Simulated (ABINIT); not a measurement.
# Infrared spectrum of AlH₃ from first principles

AlH₃ in the cubic space group Pm3̄m, a = 3.384 Å. The modes were computed with LDA in ABINIT (a plane-wave cutoff of 844 eV and 12 × 12 × 12 k-points), at the computed lattice constants. Each line is drawn with a width of 6 cm⁻¹, chosen for the plot; the lines are those of transverse modes, and the longitudinal ones of polar modes lie higher.

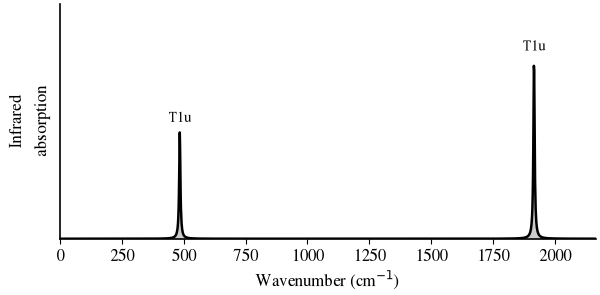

Of the 12 modes at the zone centre three are acoustic. The other 9 lie at three frequencies. In the infrared spectrum the T1u mode at 1915.6 cm⁻¹ is the strongest. The vibrations raise the dielectric constant from 4.13 (electrons alone) to 11.77.

| frequency (cm⁻¹) | modes | symmetry | infrared (strongest = 100) |
| --- | --- | --- | --- |
| 483.9 | 3 | T1u | 60 |
| 565.6 | 3 | T2u | 0 |
| 1915.6 | 3 | T1u | 100 |

The structure was drawn up for calculations; no measured crystal of this kind stands behind it.

Wall times in the study that this comes from, which may hold more runs than are used here (ABINIT, LDA, AlH3, 4 atoms, k-mesh 12×12×12, cutoff 31 Ha), on shared hosts:

| run | hardware | wall time |
| --- | --- | --- |
| single point | 4 MPI ranks of Arm Neoverse V1 | 5.9 s |
| zone-centre linear response | 4 MPI ranks of Arm Neoverse V1 | 2.7 min |
| zone-centre analysis | 1 thread of Arm Neoverse V1 | 0.52 s |

Each time is that of one step. Some steps read the files of earlier runs, which need not all be listed here.
